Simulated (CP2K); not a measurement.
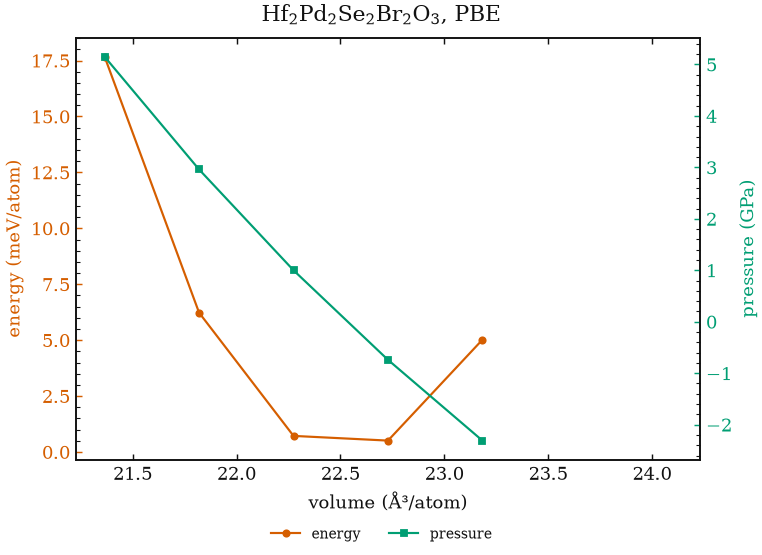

The figure shows the energy and pressure against volume for Hf₂Pd₂Se₂Br₂O₃, space group P-1 (No. 2) (cell built by us, not taken from a database).

Cell as given: a = 5.607 Å, b = 5.574 Å, c = 8.642 Å, α = 75.02°, β = 81.24°, γ = 74.12°; 11 atoms.

Method: DFT in Gaussian orbitals with a plane-wave density, no spin polarisation; energies at scaled volumes of the given cell, shape and fractions fixed, counted from the fit's minimum, third-order Birch-Murnaghan fit (CP2K 2026.2). Level: PBE.

- k mesh: 5×5×4
- occupations: Fermi–Dirac
- smearing width: 0.05 eV
- potentials: GTH PBE with UZH TZVP basis
- density cutoff: 8163 eV
- program settings: ngrids 5, basis sets Hf TZVP-MOLOPT-PBE-GTH-q12, basis sets Pd TZVP-MOLOPT-PBE-GTH-q18, basis sets Se TZVP-MOLOPT-PBE-GTH-q6, basis sets Br TZVP-MOLOPT-PBE-GTH-q7

The points at volume 23.64 Å³/atom and 24.09 Å³/atom are left out of the plot. What values does the calculation give there?

| volume (Å³/atom) | energy (meV/atom) | pressure (GPa) |
| --- | --- | --- |
| 23.64 | 13.58 | −3.70 |
| 24.09 | 25.90 | −4.95 |

Note: shape and atomic fractions are frozen while scaling, which makes layered, chain and framework solids too stiff.

Run time: the PBE equation of state behind this (11 atoms in its input) took 6.9 min (wall time) on 6 threads of Intel Xeon Platinum 8488C (Sapphire Rapids). The host was shared with other jobs, which can slow a run.
